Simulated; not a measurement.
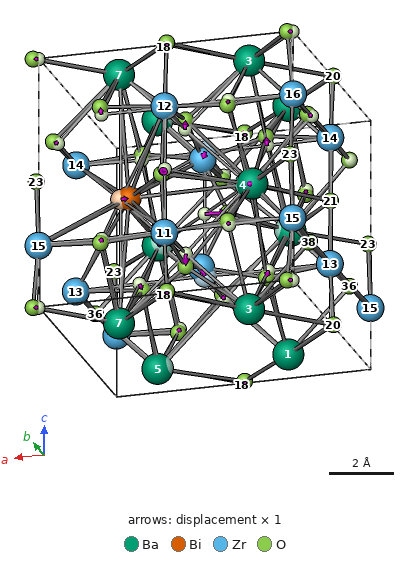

This is a relaxation of a defect cell of composition Ba$_{7}$BiZr$_{8}$O$_{23}$. The starting structure is drawn faded, the final one solid; purple arrows show the displacements, at their true length.

A ball-and-stick model of the cell of the calculation (origin shifted), seen from a free direction.

Level of theory: DFT, PBEsol, PAW, plane waves. (plane-wave cutoff 420 eV; k-point mesh 1 × 1 × 1; mesh shifted by (0.25, 0.25, 0.25); collinear spin; atoms relaxed in a fixed cell; force threshold 0.03 eV/Å; at most 80 steps)

Question: What happened in the run?

Answer: After 20 geometry steps the energy has fallen by 1.669 eV per cell of the calculation. Largest force component: 1.3 eV/Å at the start, 0.015 eV/Å at the end. The largest move is that of an O atom, 0.74 Å roughly along −a. Largest moves by element: O 0.74 Å, Zr 0.30 Å, Bi 0.26 Å, Ba 0.19 Å. The cell doesn't change. Near-neighbour distances that change, for instance: Ba–O 3.005 → 3.640 Å, Bi–O 2.948 → 2.400 Å, Ba–O 2.982 → 2.516 Å, Bi–Zr 3.623 → 3.194 Å. Bond angles that change, for instance: Zr–O–Zr 177.4° → 130.9°, O–Zr–O 89.7° → 125.5°, O–Zr–O 91.3° → 126.7°. Cost: 3 min on 7 threads of Arm Neoverse-V2, peak memory 1.8 GiB.

Limits of the set-up: the periodic images lie only 8.4 Å apart, so the values are limited by the cell's size.
